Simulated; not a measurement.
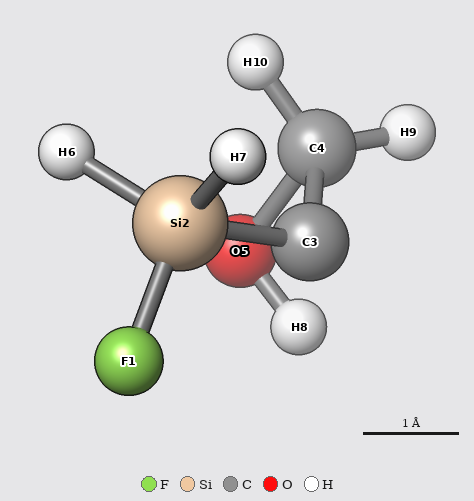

Fig. 1: The structure as given in the input (ball-and-stick view, seen at a tilt; atoms are numbered from 1 in the order of the input).

## Molecular dynamics, with input and output: C2H5FOSi (part 1 of 5)

System: C2H5FOSi.
Method: UKS LDA/def2-SVP.

It belongs to a series of runs on one base structure; here: dynamics from the highest image of the converged band. Figures and captions count atoms from 1; the log counts them from 0 in places.

**Input**
```yaml
crystal:
  periodic: [false, false, false]
  atoms:
    - { symbol: F, position_ang: [-1.795951, 1.542978, 1.300087] }
    - { symbol: Si, position_ang: [-0.385614, 0.745504, 1.209976] }
    - { symbol: C, position_ang: [-0.494923, -0.617664, -0.022991] }
    - { symbol: C, position_ang: [0.705942, -0.90397, -0.815932] }
    - { symbol: O, position_ang: [-0.04862, 0.050389, -1.591517] }
    - { symbol: H, position_ang: [0.672963, 1.776899, 0.890391] }
    - { symbol: H, position_ang: [-0.128457, 0.082148, 2.539921] }
    - { symbol: H, position_ang: [-0.966765, -0.412888, -1.611521] }
    - { symbol: H, position_ang: [0.839852, -1.895195, -1.302531] }
    - { symbol: H, position_ang: [1.684773, -0.4194, -0.592881] }
magnetization:
  spin_polarized: true
basis:
  gaussian: { orbitals: def2-SVP }
hamiltonian:
  xc: lda
md:
  timestep: 0.5
  n_steps: 200
  ensemble: nve
  temperature: 300.0
  initial_velocities: maxwell_boltzmann
  seed: 10664
```

Run on 2 threads of Arm Neoverse V2, 24 GiB of memory available, shared host.

Launched with:
```bash
dft run input.yaml --threads 2 --pin off --max-ram 3072MiB --backend cpu --events-out ev --progress --plain --runs-dir out
```

**Output**
```
Engine: dft, aarch64-unknown-linux-gnu
Functional definition: SPW92
  exchange = slater_x
  correlation = pw_c
1093 factors; their error is unknown
mean field evaluation 1: about -14696.8608 eV, gradient 3.5e1 eV
mean field evaluation 2: about -14687.0847 eV, gradient 5.8e1 eV
mean field evaluation 4: about -14702.5030 eV, gradient 6.3e0 eV
mean field evaluation 8: about -14702.6592 eV, gradient 1.7e-1 eV
mean field evaluation 16: about -14702.5865 eV, gradient 2.5e-4 eV
mean field -14702.58654241 eV, -540.3100896626 hartree, gradient 1.8e-5 eV, S^2 0.000000; 0 other end points of the search recorded, 0 dependent functions left out
the calculation of the forces begins
reference -14702.58657390 eV, -540.3100908199 hartree; 24, 24 occupied and 75, 75 virtual orbitals, 1093 factors
md step     0: t =     0.00 fs  T =   300.0 K  F+E_penalty+E_count = -14702.58654241 eV  E_kin = 0.310224 eV  conserved = -14702.27631842 eV  (31 SCF iters)
these checks for a lower state are left out or cut short: starts, cluster_reference, orbital_swaps, neighbouring_geometries, increment
1093 factors; their error is unknown
mean field -14702.58220044 eV, -540.3099300980 hartree, gradient 2.2e-5 eV, S^2 0.000000; 0 other end points of the search recorded, 0 dependent functions left out
the calculation of the forces begins
reference -14702.58223191 eV, -540.3099312547 hartree; 24, 24 occupied and 75, 75 virtual orbitals, 1093 factors
md step     1: t =     0.50 fs  T =   295.8 K  F+E_penalty+E_count = -14702.58220044 eV  E_kin = 0.305931 eV  conserved = -14702.27626985 eV  (35 SCF iters)
[... from here on the SCF iterations and repeated set-up lines of each step are left out, up to the last step ...]
md step     2: t =     1.00 fs  T =   284.1 K  F+E_penalty+E_count = -14702.56990220 eV  E_kin = 0.293757 eV  conserved = -14702.27614503 eV  (35 SCF iters)
md step     3: t =     1.50 fs  T =   266.5 K  F+E_penalty+E_count = -14702.55160170 eV  E_kin = 0.275624 eV  conserved = -14702.27597765 eV  (35 SCF iters)
md step     4: t =     2.00 fs  T =   245.8 K  F+E_penalty+E_count = -14702.52993508 eV  E_kin = 0.254130 eV  conserved = -14702.27580538 eV  (34 SCF iters)
md step     5: t =     2.50 fs  T =   224.3 K  F+E_penalty+E_count = -14702.50763330 eV  E_kin = 0.231973 eV  conserved = -14702.27566006 eV  (35 SCF iters)
md step     6: t =     3.00 fs  T =   204.5 K  F+E_penalty+E_count = -14702.48701012 eV  E_kin = 0.211446 eV  conserved = -14702.27556371 eV  (34 SCF iters)
md step     7: t =     3.50 fs  T =   187.7 K  F+E_penalty+E_count = -14702.46960193 eV  E_kin = 0.194075 eV  conserved = -14702.27552695 eV  (34 SCF iters)
md step     8: t =     4.00 fs  T =   174.5 K  F+E_penalty+E_count = -14702.45599527 eV  E_kin = 0.180447 eV  conserved = -14702.27554870 eV  (34 SCF iters)
md step     9: t =     4.50 fs  T =   164.6 K  F+E_penalty+E_count = -14702.44584924 eV  E_kin = 0.170233 eV  conserved = -14702.27561620 eV  (34 SCF iters)
md step    10: t =     5.00 fs  T =   157.0 K  F+E_penalty+E_count = -14702.43810277 eV  E_kin = 0.162396 eV  conserved = -14702.27570710 eV  (34 SCF iters)
md step    11: t =     5.50 fs  T =   150.4 K  F+E_penalty+E_count = -14702.43133513 eV  E_kin = 0.155542 eV  conserved = -14702.27579315 eV  (34 SCF iters)
md step    12: t =     6.00 fs  T =   143.5 K  F+E_penalty+E_count = -14702.42421908 eV  E_kin = 0.148373 eV  conserved = -14702.27584576 eV  (35 SCF iters)
md step    13: t =     6.50 fs  T =   135.5 K  F+E_penalty+E_count = -14702.41596996 eV  E_kin = 0.140126 eV  conserved = -14702.27584440 eV  (34 SCF iters)
md step    14: t =     7.00 fs  T =   126.6 K  F+E_penalty+E_count = -14702.40665797 eV  E_kin = 0.130872 eV  conserved = -14702.27578581 eV  (35 SCF iters)
md step    15: t =     7.50 fs  T =   117.6 K  F+E_penalty+E_count = -14702.39724854 eV  E_kin = 0.121560 eV  conserved = -14702.27568881 eV  (34 SCF iters)
md step    16: t =     8.00 fs  T =   110.0 K  F+E_penalty+E_count = -14702.38929962 eV  E_kin = 0.113709 eV  conserved = -14702.27559018 eV  (35 SCF iters)
md step    17: t =     8.50 fs  T =   105.3 K  F+E_penalty+E_count = -14702.38438209 eV  E_kin = 0.108850 eV  conserved = -14702.27553168 eV  (35 SCF iters)
md step    18: t =     9.00 fs  T =   104.3 K  F+E_penalty+E_count = -14702.38343904 eV  E_kin = 0.107901 eV  conserved = -14702.27553845 eV  (33 SCF iters)
md step    19: t =     9.50 fs  T =   107.1 K  F+E_penalty+E_count = -14702.38639133 eV  E_kin = 0.110782 eV  conserved = -14702.27560906 eV  (35 SCF iters)
md step    20: t =    10.00 fs  T =   112.6 K  F+E_penalty+E_count = -14702.39218253 eV  E_kin = 0.116472 eV  conserved = -14702.27571059 eV  (35 SCF iters)
md step    21: t =    10.50 fs  T =   119.4 K  F+E_penalty+E_count = -14702.39926528 eV  E_kin = 0.123466 eV  conserved = -14702.27579924 eV  (35 SCF iters)
md step    22: t =    11.00 fs  T =   126.1 K  F+E_penalty+E_count = -14702.40626780 eV  E_kin = 0.130427 eV  conserved = -14702.27584074 eV  (35 SCF iters)
md step    23: t =    11.50 fs  T =   132.2 K  F+E_penalty+E_count = -14702.41252337 eV  E_kin = 0.136698 eV  conserved = -14702.27582508 eV  (35 SCF iters)
md step    24: t =    12.00 fs  T =   137.8 K  F+E_penalty+E_count = -14702.41824313 eV  E_kin = 0.142477 eV  conserved = -14702.27576591 eV  (35 SCF iters)
md step    25: t =    12.50 fs  T =   143.7 K  F+E_penalty+E_count = -14702.42431870 eV  E_kin = 0.148627 eV  conserved = -14702.27569168 eV  (35 SCF iters)
md step    26: t =    13.00 fs  T =   151.1 K  F+E_penalty+E_count = -14702.43189377 eV  E_kin = 0.156262 eV  conserved = -14702.27563193 eV  (35 SCF iters)
md step    27: t =    13.50 fs  T =   160.8 K  F+E_penalty+E_count = -14702.44190281 eV  E_kin = 0.166295 eV  conserved = -14702.27560804 eV  (35 SCF iters)
md step    28: t =    14.00 fs  T =   173.2 K  F+E_penalty+E_count = -14702.45472650 eV  E_kin = 0.179097 eV  conserved = -14702.27562947 eV  (35 SCF iters)
md step    29: t =    14.50 fs  T =   187.9 K  F+E_penalty+E_count = -14702.47002900 eV  E_kin = 0.194335 eV  conserved = -14702.27569447 eV  (34 SCF iters)
md step    30: t =    15.00 fs  T =   204.0 K  F+E_penalty+E_count = -14702.48677095 eV  E_kin = 0.210977 eV  conserved = -14702.27579359 eV  (35 SCF iters)
md step    31: t =    15.50 fs  T =   219.9 K  F+E_penalty+E_count = -14702.50335548 eV  E_kin = 0.227444 eV  conserved = -14702.27591194 eV  (35 SCF iters)
md step    32: t =    16.00 fs  T =   233.9 K  F+E_penalty+E_count = -14702.51786998 eV  E_kin = 0.241839 eV  conserved = -14702.27603110 eV  (35 SCF iters)
md step    33: t =    16.50 fs  T =   244.0 K  F+E_penalty+E_count = -14702.52839756 eV  E_kin = 0.252270 eV  conserved = -14702.27612758 eV  (35 SCF iters)
md step    34: t =    17.00 fs  T =   248.7 K  F+E_penalty+E_count = -14702.53338987 eV  E_kin = 0.257212 eV  conserved = -14702.27617810 eV  (35 SCF iters)
md step    35: t =    17.50 fs  T =   247.5 K  F+E_penalty+E_count = -14702.53205302 eV  E_kin = 0.255893 eV  conserved = -14702.27616015 eV  (35 SCF iters)
md step    36: t =    18.00 fs  T =   240.4 K  F+E_penalty+E_count = -14702.52468389 eV  E_kin = 0.248620 eV  conserved = -14702.27606433 eV  (35 SCF iters)
md step    37: t =    18.50 fs  T =   229.1 K  F+E_penalty+E_count = -14702.51281538 eV  E_kin = 0.236915 eV  conserved = -14702.27590003 eV  (33 SCF iters)
md step    38: t =    19.00 fs  T =   216.0 K  F+E_penalty+E_count = -14702.49904929 eV  E_kin = 0.223348 eV  conserved = -14702.27570084 eV  (34 SCF iters)
md step    39: t =    19.50 fs  T =   204.0 K  F+E_penalty+E_count = -14702.48651321 eV  E_kin = 0.210994 eV  conserved = -14702.27551968 eV  (34 SCF iters)
md step    40: t =    20.00 fs  T =   196.0 K  F+E_penalty+E_count = -14702.47804118 eV  E_kin = 0.202632 eV  conserved = -14702.27540894 eV  (34 SCF iters)
md step    41: t =    20.50 fs  T =   193.4 K  F+E_penalty+E_count = -14702.47536359 eV  E_kin = 0.199966 eV  conserved = -14702.27539804 eV  (34 SCF iters)
md step    42: t =    21.00 fs  T =   196.5 K  F+E_penalty+E_count = -14702.47865121 eV  E_kin = 0.203171 eV  conserved = -14702.27547991 eV  (34 SCF iters)
md step    43: t =    21.50 fs  T =   204.1 K  F+E_penalty+E_count = -14702.48662551 eV  E_kin = 0.211012 eV  conserved = -14702.27561344 eV  (34 SCF iters)
md step    44: t =    22.00 fs  T =   214.1 K  F+E_penalty+E_count = -14702.49718220 eV  E_kin = 0.221438 eV  conserved = -14702.27574383 eV  (34 SCF iters)
md step    45: t =    22.50 fs  T =   224.7 K  F+E_penalty+E_count = -14702.50823353 eV  E_kin = 0.232408 eV  conserved = -14702.27582509 eV  (34 SCF iters)
md step    46: t =    23.00 fs  T =   234.6 K  F+E_penalty+E_count = -14702.51843074 eV  E_kin = 0.242597 eV  conserved = -14702.27583338 eV  (34 SCF iters)
md step    47: t =    23.50 fs  T =   243.5 K  F+E_penalty+E_count = -14702.52755914 eV  E_kin = 0.251792 eV  conserved = -14702.27576694 eV  (34 SCF iters)
md step    48: t =    24.00 fs  T =   252.4 K  F+E_penalty+E_count = -14702.53658974 eV  E_kin = 0.260952 eV  conserved = -14702.27563759 eV  (34 SCF iters)
md step    49: t =    24.50 fs  T =   263.1 K  F+E_penalty+E_count = -14702.54750323 eV  E_kin = 0.272041 eV  conserved = -14702.27546251 eV  (34 SCF iters)
md step    50: t =    25.00 fs  T =   278.3 K  F+E_penalty+E_count = -14702.56302487 eV  E_kin = 0.287768 eV  conserved = -14702.27525690 eV  (34 SCF iters)
md step    51: t =    25.50 fs  T =   301.1 K  F+E_penalty+E_count = -14702.58637651 eV  E_kin = 0.311341 eV  conserved = -14702.27503582 eV  (33 SCF iters)
md step    52: t =    26.00 fs  T =   334.8 K  F+E_penalty+E_count = -14702.62106450 eV  E_kin = 0.346253 eV  conserved = -14702.27481140 eV  (33 SCF iters)
md step    53: t =    26.50 fs  T =   383.0 K  F+E_penalty+E_count = -14702.67069351 eV  E_kin = 0.396092 eV  conserved = -14702.27460141 eV  (33 SCF iters)
md step    54: t =    27.00 fs  T =   449.0 K  F+E_penalty+E_count = -14702.73872925 eV  E_kin = 0.464295 eV  conserved = -14702.27443443 eV  (33 SCF iters)
md step    55: t =    27.50 fs  T =   535.5 K  F+E_penalty+E_count = -14702.82813437 eV  E_kin = 0.553782 eV  conserved = -14702.27435188 eV  (33 SCF iters)
md step    56: t =    28.00 fs  T =   644.5 K  F+E_penalty+E_count = -14702.94082266 eV  E_kin = 0.666414 eV  conserved = -14702.27440856 eV  (32 SCF iters)
md step    57: t =    28.50 fs  T =   775.9 K  F+E_penalty+E_count = -14703.07694520 eV  E_kin = 0.802292 eV  conserved = -14702.27465271 eV  (32 SCF iters)
md step    58: t =    29.00 fs  T =   927.5 K  F+E_penalty+E_count = -14703.23424036 eV  E_kin = 0.959150 eV  conserved = -14702.27508997 eV  (32 SCF iters)
md step    59: t =    29.50 fs  T =  1095.0 K  F+E_penalty+E_count = -14703.40794296 eV  E_kin = 1.132316 eV  conserved = -14702.27562744 eV  (32 SCF iters)
md step    60: t =    30.00 fs  T =  1272.5 K  F+E_penalty+E_count = -14703.59191282 eV  E_kin = 1.315841 eV  conserved = -14702.27607153 eV  (32 SCF iters)
md step    61: t =    30.50 fs  T =  1455.1 K  F+E_penalty+E_count = -14703.78096855 eV  E_kin = 1.504711 eV  conserved = -14702.27625796 eV  (32 SCF iters)
md step    62: t =    31.00 fs  T =  1640.5 K  F+E_penalty+E_count = -14703.97273915 eV  E_kin = 1.696456 eV  conserved = -14702.27628270 eV  (32 SCF iters)
md step    63: t =    31.50 fs  T =  1827.4 K  F+E_penalty+E_count = -14704.16622957 eV  E_kin = 1.889648 eV  conserved = -14702.27658163 eV  (31 SCF iters)
md step    64: t =    32.00 fs  T =  2010.3 K  F+E_penalty+E_count = -14704.35645038 eV  E_kin = 2.078861 eV  conserved = -14702.27758938 eV  (31 SCF iters)
md step    65: t =    32.50 fs  T =  2176.3 K  F+E_penalty+E_count = -14704.52967416 eV  E_kin = 2.250506 eV  conserved = -14702.27916827 eV  (31 SCF iters)
md step    66: t =    33.00 fs  T =  2306.5 K  F+E_penalty+E_count = -14704.66575923 eV  E_kin = 2.385100 eV  conserved = -14702.28065924 eV  (31 SCF iters)
md step    67: t =    33.50 fs  T =  2384.1 K  F+E_penalty+E_count = -14704.74678099 eV  E_kin = 2.465354 eV  conserved = -14702.28142743 eV  (31 SCF iters)
md step    68: t =    34.00 fs  T =  2401.8 K  F+E_penalty+E_count = -14704.76498589 eV  E_kin = 2.483687 eV  conserved = -14702.28129907 eV  (31 SCF iters)
md step    69: t =    34.50 fs  T =  2363.6 K  F+E_penalty+E_count = -14704.72470501 eV  E_kin = 2.444181 eV  conserved = -14702.28052434 eV  (32 SCF iters)
md step    70: t =    35.00 fs  T =  2281.6 K  F+E_penalty+E_count = -14704.63878808 eV  E_kin = 2.359317 eV  conserved = -14702.27947064 eV  (31 SCF iters)
md step    71: t =    35.50 fs  T =  2171.0 K  F+E_penalty+E_count = -14704.52344660 eV  E_kin = 2.245011 eV  conserved = -14702.27843515 eV  (31 SCF iters)
md step    72: t =    36.00 fs  T =  2046.8 K  F+E_penalty+E_count = -14704.39414846 eV  E_kin = 2.116569 eV  conserved = -14702.27757974 eV  (31 SCF iters)
md step    73: t =    36.50 fs  T =  1921.0 K  F+E_penalty+E_count = -14704.26338971 eV  E_kin = 1.986429 eV  conserved = -14702.27696116 eV  (31 SCF iters)
md step    74: t =    37.00 fs  T =  1802.0 K  F+E_penalty+E_count = -14704.13997662 eV  E_kin = 1.863406 eV  conserved = -14702.27657091 eV  (32 SCF iters)
md step    75: t =    37.50 fs  T =  1695.1 K  F+E_penalty+E_count = -14704.02921720 eV  E_kin = 1.752844 eV  conserved = -14702.27637300 eV  (32 SCF iters)
md step    76: t =    38.00 fs  T =  1602.6 K  F+E_penalty+E_count = -14703.93352133 eV  E_kin = 1.657202 eV  conserved = -14702.27631933 eV  (31 SCF iters)
md step    77: t =    38.50 fs  T =  1524.8 K  F+E_penalty+E_count = -14703.85316220 eV  E_kin = 1.576803 eV  conserved = -14702.27635948 eV  (33 SCF iters)
md step    78: t =    39.00 fs  T =  1460.9 K  F+E_penalty+E_count = -14703.78708058 eV  E_kin = 1.510638 eV  conserved = -14702.27644222 eV  (31 SCF iters)
md step    79: t =    39.50 fs  T =  1409.2 K  F+E_penalty+E_count = -14703.73369382 eV  E_kin = 1.457176 eV  conserved = -14702.27651751 eV  (33 SCF iters)
md step    80: t =    40.00 fs  T =  1368.5 K  F+E_penalty+E_count = -14703.69167330 eV  E_kin = 1.415131 eV  conserved = -14702.27654203 eV  (33 SCF iters)
md step    81: t =    40.50 fs  T =  1338.5 K  F+E_penalty+E_count = -14703.66060343 eV  E_kin = 1.384112 eV  conserved = -14702.27649171 eV  (32 SCF iters)
md step    82: t =    41.00 fs  T =  1320.0 K  F+E_penalty+E_count = -14703.64135226 eV  E_kin = 1.364981 eV  conserved = -14702.27637115 eV  (32 SCF iters)
md step    83: t =    41.50 fs  T =  1314.9 K  F+E_penalty+E_count = -14703.63595509 eV  E_kin = 1.359721 eV  conserved = -14702.27623457 eV  (32 SCF iters)
md step    84: t =    42.00 fs  T =  1325.4 K  F+E_penalty+E_count = -14703.64676921 eV  E_kin = 1.370577 eV  conserved = -14702.27619183 eV  (32 SCF iters)
md step    85: t =    42.50 fs  T =  1352.3 K  F+E_penalty+E_count = -14703.67478595 eV  E_kin = 1.398373 eV  conserved = -14702.27641324 eV  (32 SCF iters)
md step    86: t =    43.00 fs  T =  1392.6 K  F+E_penalty+E_count = -14703.71713838 eV  E_kin = 1.440035 eV  conserved = -14702.27710342 eV  (32 SCF iters)
md step    87: t =    43.50 fs  T =  1436.8 K  F+E_penalty+E_count = -14703.76423269 eV  E_kin = 1.485796 eV  conserved = -14702.27843659 eV  (32 SCF iters)
md step    88: t =    44.00 fs  T =  1467.3 K  F+E_penalty+E_count = -14703.79763682 eV  E_kin = 1.517259 eV  conserved = -14702.28037789 eV  (32 SCF iters)
md step    89: t =    44.50 fs  T =  1459.4 K  F+E_penalty+E_count = -14703.79149114 eV  E_kin = 1.509165 eV  conserved = -14702.28232633 eV  (32 SCF iters)
md step    90: t =    45.00 fs  T =  1392.3 K  F+E_penalty+E_count = -14703.72245863 eV  E_kin = 1.439702 eV  conserved = -14702.28275671 eV  (32 SCF iters)
md step    91: t =    45.50 fs  T =  1269.1 K  F+E_penalty+E_count = -14703.59208652 eV  E_kin = 1.312316 eV  conserved = -14702.27977089 eV  (33 SCF iters)
md step    92: t =    46.00 fs  T =  1138.5 K  F+E_penalty+E_count = -14703.45102599 eV  E_kin = 1.177274 eV  conserved = -14702.27375156 eV  (32 SCF iters)
md step    93: t =    46.50 fs  T =  1081.8 K  F+E_penalty+E_count = -14703.38830246 eV  E_kin = 1.118705 eV  conserved = -14702.26959764 eV  (32 SCF iters)
md step    94: t =    47.00 fs  T =  1150.8 K  F+E_penalty+E_count = -14703.46213345 eV  E_kin = 1.189970 eV  conserved = -14702.27216330 eV  (31 SCF iters)
md step    95: t =    47.50 fs  T =  1312.7 K  F+E_penalty+E_count = -14703.63661315 eV  E_kin = 1.357463 eV  conserved = -14702.27915026 eV  (31 SCF iters)
md step    96: t =    48.00 fs  T =  1477.3 K  F+E_penalty+E_count = -14703.81203297 eV  E_kin = 1.527669 eV  conserved = -14702.28436391 eV  (31 SCF iters)
md step    97: t =    48.50 fs  T =  1569.5 K  F+E_penalty+E_count = -14703.90830770 eV  E_kin = 1.623009 eV  conserved = -14702.28529874 eV  (32 SCF iters)
md step    98: t =    49.00 fs  T =  1567.0 K  F+E_penalty+E_count = -14703.90379848 eV  E_kin = 1.620373 eV  conserved = -14702.28342556 eV  (31 SCF iters)
md step    99: t =    49.50 fs  T =  1487.4 K  F+E_penalty+E_count = -14703.81890570 eV  E_kin = 1.538075 eV  conserved = -14702.28083085 eV  (32 SCF iters)
md step   100: t =    50.00 fs  T =  1362.3 K  F+E_penalty+E_count = -14703.68730847 eV  E_kin = 1.408686 eV  conserved = -14702.27862282 eV  (32 SCF iters)
md step   101: t =    50.50 fs  T =  1220.4 K  F+E_penalty+E_count = -14703.53909901 eV  E_kin = 1.262030 eV  conserved = -14702.27706908 eV  (32 SCF iters)
md step   102: t =    51.00 fs  T =  1083.0 K  F+E_penalty+E_count = -14703.39593944 eV  E_kin = 1.119876 eV  conserved = -14702.27606328 eV  (32 SCF iters)
md step   103: t =    51.50 fs  T =   963.8 K  F+E_penalty+E_count = -14703.27204193 eV  E_kin = 0.996624 eV  conserved = -14702.27541754 eV  (32 SCF iters)
md step   104: t =    52.00 fs  T =   871.9 K  F+E_penalty+E_count = -14703.17663106 eV  E_kin = 0.901646 eV  conserved = -14702.27498464 eV  (33 SCF iters)
md step   105: t =    52.50 fs  T =   813.6 K  F+E_penalty+E_count = -14703.11597549 eV  E_kin = 0.841289 eV  conserved = -14702.27468625 eV  (34 SCF iters)
md step   106: t =    53.00 fs  T =   792.9 K  F+E_penalty+E_count = -14703.09446460 eV  E_kin = 0.819962 eV  conserved = -14702.27450260 eV  (33 SCF iters)
md step   107: t =    53.50 fs  T =   812.7 K  F+E_penalty+E_count = -14703.11484966 eV  E_kin = 0.840405 eV  conserved = -14702.27444503 eV  (33 SCF iters)
md step   108: t =    54.00 fs  T =   873.8 K  F+E_penalty+E_count = -14703.17805165 eV  E_kin = 0.903528 eV  conserved = -14702.27452335 eV  (32 SCF iters)
md step   109: t =    54.50 fs  T =   975.0 K  F+E_penalty+E_count = -14703.28300178 eV  E_kin = 1.008274 eV  conserved = -14702.27472792 eV  (32 SCF iters)
md step   110: t =    55.00 fs  T =  1113.8 K  F+E_penalty+E_count = -14703.42679241 eV  E_kin = 1.151762 eV  conserved = -14702.27503078 eV  (32 SCF iters)
md step   111: t =    55.50 fs  T =  1285.9 K  F+E_penalty+E_count = -14703.60510166 eV  E_kin = 1.329689 eV  conserved = -14702.27541284 eV  (32 SCF iters)
md step   112: t =    56.00 fs  T =  1486.0 K  F+E_penalty+E_count = -14703.81253584 eV  E_kin = 1.536648 eV  conserved = -14702.27588808 eV  (32 SCF iters)
md step   113: t =    56.50 fs  T =  1707.7 K  F+E_penalty+E_count = -14704.04246603 eV  E_kin = 1.765938 eV  conserved = -14702.27652773 eV  (32 SCF iters)
```

Cost: the LDA/def2-SVP dynamics run behind this (10 atoms in its input) needed 4.2 min of wall time on 2 threads of Arm Neoverse V2. The machine was shared, and the program was a development build.
